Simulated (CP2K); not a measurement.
# Cyanooxirane: bond lengths and angles

Cyanooxirane (C₃H₃NO), its geometry optimised with PBE in CP2K. Hydrogen atoms carry no label.

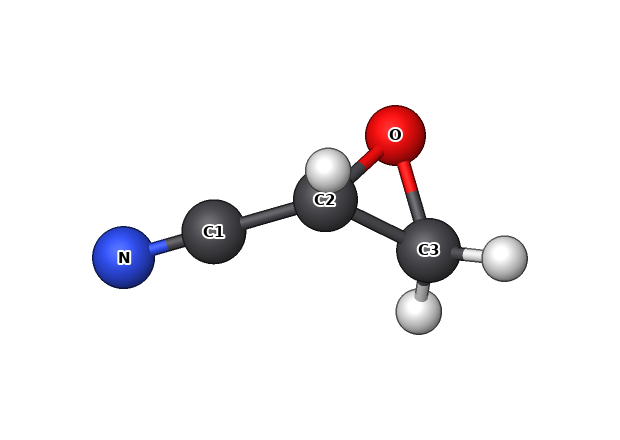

The atoms other than hydrogen don't lie in one plane. Among the bonds without hydrogen the shortest is an N–C bond with 1.164 Å, the longest a C–C bond with 1.481 Å.

| bond | length (Å) |
| --- | --- |
| N–C1 | 1.164 |
| C1–C2 | 1.446 |
| C2–C3 | 1.481 |
| C2–O | 1.448 |
| C3–O | 1.443 |

| angle | degrees |
| --- | --- |
| N–C1–C2 | 179.2 |
| C1–C2–C3 | 120.3 |
| C1–C2–O | 116.3 |
| C3–C2–O | 59.0 |
| C2–C3–O | 59.3 |
| C2–O–C3 | 61.6 |

Run time: 2.3 min on 2 threads of Arm Neoverse V2, shared host (CP2K, relaxation, PBE, C3H3NO, 8 atoms, basis TZV2P-MOLOPT).
